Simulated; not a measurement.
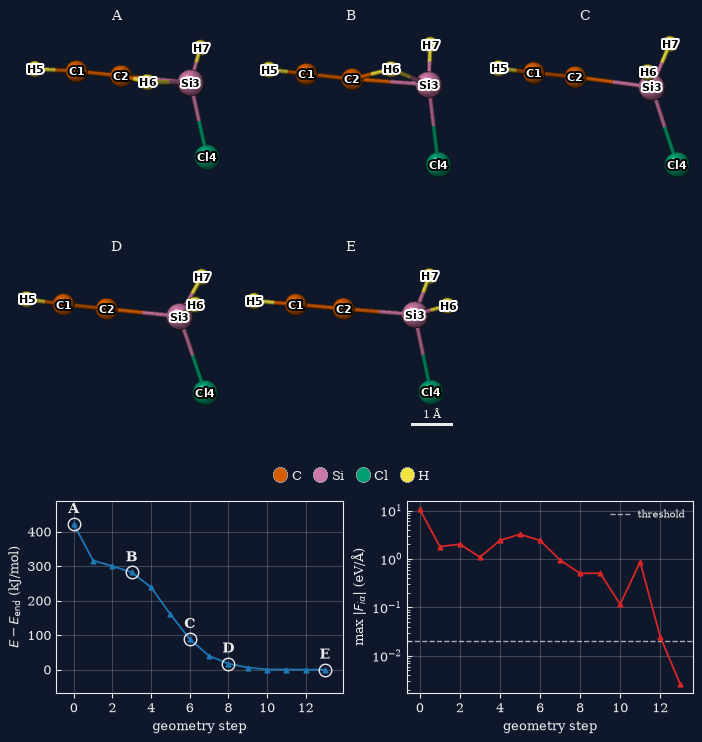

Frames of a relaxation of C$_{2}$H$_{3}$ClSi, marked on the history of the run. Style: ball-and-stick. Shown at a tilt.

The run was meant to prepare an end point of a later path (hydrogen shift) calculation, from a guessed geometry; whether the relaxed structure still is that end point isn't judged here.

Computed with RKS B3LYP-D4/cc-pVDZ.

Input file:
```yaml
crystal:
  periodic: [false, false, false]
  atoms:
    - { symbol: C, position_ang: [-0.4866, 0.4683, -1.8781] }
    - { symbol: C, position_ang: [-0.1801, 0.2322, -0.7785] }
    - { symbol: Si, position_ang: [0.3436, -0.1991, 0.9389] }
    - { symbol: Cl, position_ang: [-0.9537, -1.401, 1.8201] }
    - { symbol: H, position_ang: [-0.8552, 0.7503, -2.8942] }
    - { symbol: H, position_ang: [-0.51835, 1.01734, -0.10231] }
    - { symbol: H, position_ang: [1.6871, -0.945, 0.945] }
basis:
  gaussian: { orbitals: cc-pVDZ }
hamiltonian:
  xc: b3lyp
  dispersion: d4
relax:
  f_tol: 0.02
  max_steps: 50
output:
  orbitals: {}
```

Launched with:
```bash
dft run input.yaml --threads 1 --pin off --max-ram 2048MiB --backend cpu --events-out ev --progress --plain --runs-dir out
```

> What happens along the run?

The atom that moves furthest after the best rigid fit is H6 (1.66 Å). By element the largest moves are H 1.66 Å, C 0.39 Å, Si 0.30 Å, Cl 0.27 Å. Among the contacts that change: C2–H6 1.090 → 2.726 Å, Si3–H6 1.818 → 1.487 Å, Si3–Cl4 1.976 → 2.096 Å, C1–C2 1.166 → 1.218 Å. Bonds break, among them: C2–H6 (1.09 → 2.73 Å). Among the angles between lasting bonds that change: C2–Si3–H6 34.6° → 110.0°, H6–Si3–H7 137.8° → 111.6°, C2–C1–H5 174.8° → 179.8°. Over 13 geometry steps the energy falls by 422.2 kJ/mol. Largest force component: 11 eV/Å at the start, 0.0026 eV/Å at the end. From step 0 to 3: H6 moves most (0.41 Å), energy −140.1 kJ/mol. From step 3 to 6: H6 moves most (0.57 Å), energy −193.6 kJ/mol. From step 6 to 8: H6 moves most (0.39 Å), energy −71.0 kJ/mol. From step 8 to 13: H6 moves most (0.46 Å), energy −17.6 kJ/mol.

Time and hardware: the B3LYP-D4/cc-pVDZ relaxation behind this (7 atoms in its input) needed 54 s of wall time on one thread of Arm Neoverse V1, with a peak memory of 0.15 GiB. The host was shared, and the program was a development build.
